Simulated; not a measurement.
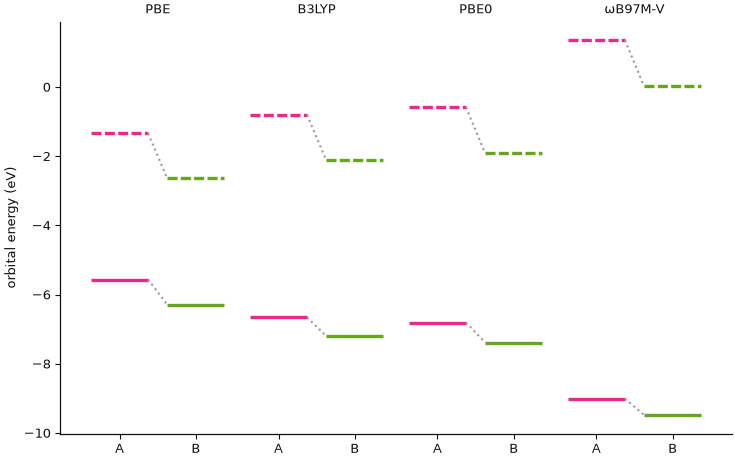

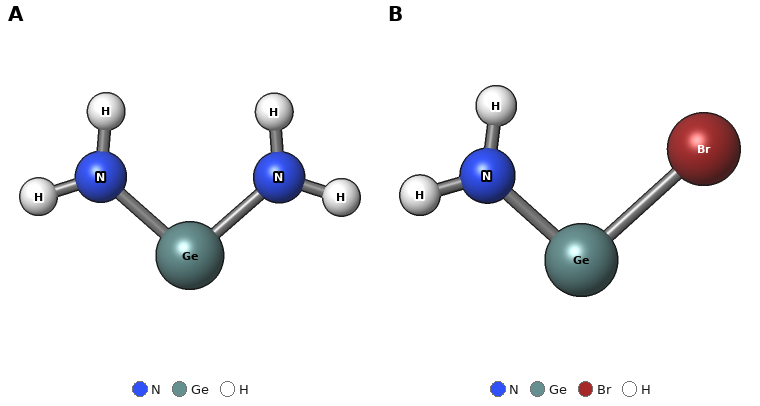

One change: A, GeN₂H₄ (SMILES [NH2][Ge][NH2]), becomes B, GeNH₂Br (SMILES [NH2][Ge][Br]). NH₂ on Ge is replaced by Br. HOMO (solid) and LUMO (dashed) computed in def2-TZVPP at PBE0-D4/def2-TZVP geometries, both minima by their frequencies, gas phase. Empty levels above zero depend strongly on the basis.

Q: What does the change do to HOMO and LUMO?

A: PBE: the HOMO falls by 0.73 eV, the LUMO falls by 1.30 eV, and the separation goes from 4.22 to 3.65 eV. B3LYP: the HOMO falls by 0.54 eV, the LUMO falls by 1.31 eV, and the separation goes from 5.85 to 5.08 eV. PBE0: the HOMO falls by 0.58 eV, the LUMO falls by 1.33 eV, and the separation goes from 6.22 to 5.47 eV. ωB97M-V: the HOMO falls by 0.47 eV, the LUMO falls by 1.33 eV, and the separation goes from 10.36 to 9.50 eV.

Q: Do the functionals agree on the effect?

A: They agree on the direction for both levels; the HOMO shift lies between −0.73 and −0.47 eV and the LUMO shift between −1.33 and −1.30 eV, while the separations themselves differ by up to 6.1 eV between functionals.
